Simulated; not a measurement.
## Run report: Ca₂Zn, single-point calculation

The run: single-point calculation of Ca₂Zn (I4₁/amd, 6 atoms in the cell). Method and program: DFT, PBE, plane waves, PAW.

The structure was made by swapping elements on the sites of another compound; it need not be a known phase. The run did not end well. Figures and captions count atoms from 1; the log counts them from 0 in places.

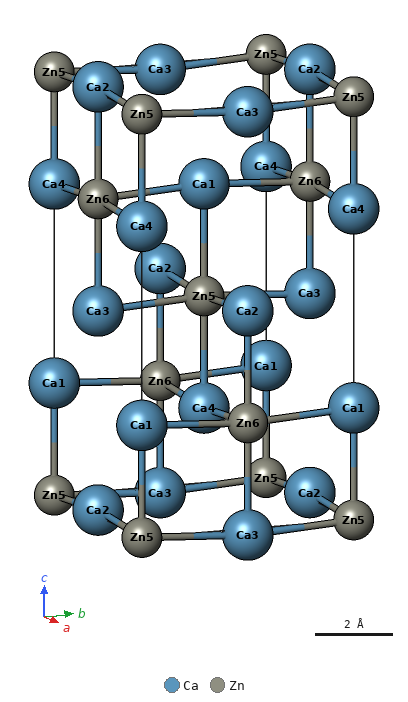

The input geometry (ball-and-stick view of the cell 2 times as large as that of the calculation, set on its symmetry axes, seen slightly off an axis; atoms are numbered from 1 in the order of the input). Near neighbours in the crystal (not all of them lie inside the picture): Ca has 3 Zn at 3.01 to 3.02 Å; Zn has 6 Ca at 3.01 to 3.02 Å.

## The input
```yaml
crystal:
  lattice:
    - [-3.0145297833, 3.0145297833, 5.6815944355]
    - [3.0145297833, -3.0145297833, 5.6815944355]
    - [3.0145297833, 3.0145297833, -5.6815944355]
  atoms:
    - { symbol: Ca, position: [0.2648029059, 0.2648029059, 0.0] }
    - { symbol: Ca, position: [0.0148029059, 0.5148029059, 0.5] }
    - { symbol: Ca, position: [0.4851970941, 0.9851970941, 0.5] }
    - { symbol: Ca, position: [0.7351970941, 0.7351970941, 0.0] }
    - { symbol: Zn, position: [0.0, 0.0, 0.0] }
    - { symbol: Zn, position: [0.75, 0.25, 0.5] }
  symmetry: { detect: false }
basis:
  ecutwfc: 420
kpoints:
  mp_grid: { grid: [10, 10, 10] }
hamiltonian:
  xc: pbe
scf:
  occupations: { method: gaussian, width: 0.1 }
output:
  forces: true
  eigenvalues: true
  stress: true
```

Command:
```bash
dft run input.yaml --threads 1 --pin off --max-ram 2560MiB --backend cpu --events-out ev --progress --plain --runs-dir out
```

## What the program printed
```
Engine: dft, aarch64-unknown-linux-gnu
Pseudopotentials: kind: paw
Pseudopotential: Ca, paw, valence charge 10, recommended cutoff 420 eV (normal), Ca.paw
Pseudopotential: Zn, paw, valence charge 12, recommended cutoff 420 eV (normal), Zn.paw
Functional definition: PBE
  parameter kappa = 0.804
  parameter beta = 0.06672455060314922
  exchange = pbe_x(kappa = kappa, mu = beta*pi^2/3)
  correlation = pbe_c(beta = beta)
Crystal: 6 atoms, lattice volume = 206.523 Å³
Basis set: ecut = 420 eV, 4067 PW (Γ), exchange–correlation on 96×96×96 points (8 copies of the dense FFT grid, shifted against one another)
Bands: 39, of which v1, the nominal top of the filled ones, is band 32 counted from 1 (31 counted from 0)
Symmetry: 1 space group operations
k-points: 504 of 1000 (time reversal used)
Non-local potential: Ca, projectors of the file, l = 0: 3, l = 1: 2, l = 2: 2
Non-local potential: Zn, projectors of the file, l = 0: 2, l = 1: 2, l = 2: 3, l = 3: 1
PAW form: soft (Blöchl's): semilocal exchange-correlation on the pseudo side does not see the compensation charge
PAW one-centre angular grid: Ca, 110 points (default); XC on 64 Gauss nodes
PAW one-centre angular grid: Zn, 590 points (default); XC on 64 Gauss nodes
Initial density: superposition of atomic densities (neutral atoms: chi_scale 0, normalization atom), corrected by the library's trained network
Initial wavefunctions: pseudopotential atomic-orbital guess
Functional: x = pbe(κ = 0.804, μ = 0.2195149727645171), c = pbe(β = 0.06672455060314922)
SCF iter   1: F=—  HF=-13905.819708 eV  |F-HF|=—  |Δ(HF+E_count)|=         —  Δρ=1.34e-3  dr2=3.22e-3  ethr=1.77e-3  ⟨swp⟩=12.2  Hψ=101105  notcnv=0
preconditioner: auto → Kerker (q_TF=auto, 2.244 Å⁻¹)  [metal: Δε(μ)=0.004 eV  Ē_g=6.314 eV  σ=0.100 eV  W_gap=0.02  n_scr=36 (ndim 8)  ℏωp=14.6 eV  f_vac=0.000  D(μ)=4.90/eV (n_scr^D=30)]
SCF iter   2: F=—  HF=-13905.822528 eV  |F-HF|=—  |Δ(HF+E_count)|=   2.82e-3  Δρ=6.82e-4  dr2=1.36e-3  ethr=5.04e-6  ⟨swp⟩=3.1  Hψ=45455  notcnv=0  defer=6
SCF iter   3: F=—  HF=-13905.822746 eV  |F-HF|=—  |Δ(HF+E_count)|=   2.18e-4  Δρ=5.01e-4  dr2=4.62e-4  ethr=2.13e-6  ⟨swp⟩=2.0  Hψ=27143  notcnv=0  defer=6
SCF iter   4: F=—  HF=-13905.822796 eV  |F-HF|=—  |Δ(HF+E_count)|=   4.93e-5  Δρ=2.40e-4  dr2=1.04e-4  ethr=7.22e-7  ⟨swp⟩=2.0  Hψ=27091  notcnv=0  defer=6
SCF iter   5: F=—  HF=-13905.822785 eV  |F-HF|=—  |Δ(HF+E_count)|=   1.08e-5  Δρ=7.49e-5  dr2=2.54e-5  ethr=1.62e-7  ⟨swp⟩=2.0  Hψ=24151  notcnv=0  defer=6
SCF iter   6: F=—  HF=-13905.822817 eV  |F-HF|=—  |Δ(HF+E_count)|=   3.24e-5  Δρ=2.32e-5  dr2=3.42e-6  ethr=3.96e-8  ⟨swp⟩=2.4  Hψ=24141  notcnv=0  defer=6
SCF iter   7: F=—  HF=-13905.822817 eV  |F-HF|=—  |Δ(HF+E_count)|=   4.80e-7  Δρ=7.25e-6  dr2=4.21e-7  ethr=5.35e-9  ⟨swp⟩=2.0  Hψ=21004  notcnv=0  defer=6
```

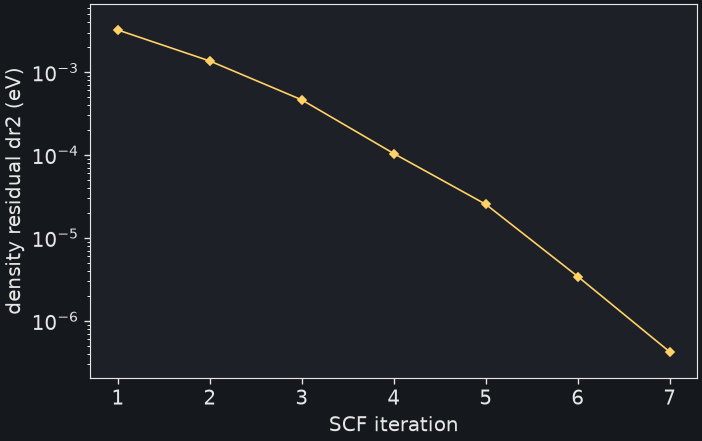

Convergence of the self-consistent field: density residual dr2 against the SCF iteration. The run ended after 7 iterations.

## Outcome

```tsv
quantity	value
outcome	stopped at the time limit
space group (tolerance 0.01 Å)	I4₁/amd (141)
hardware	1 thread of Arm Neoverse N1, 24 GiB of memory available, shared host
wall time	6.8 min
peak memory	2 GiB
```

Settings chosen away from the usual ones: crystal.symmetry set to {"detect": false}. The run was cut off by its time limit, so the output is incomplete.
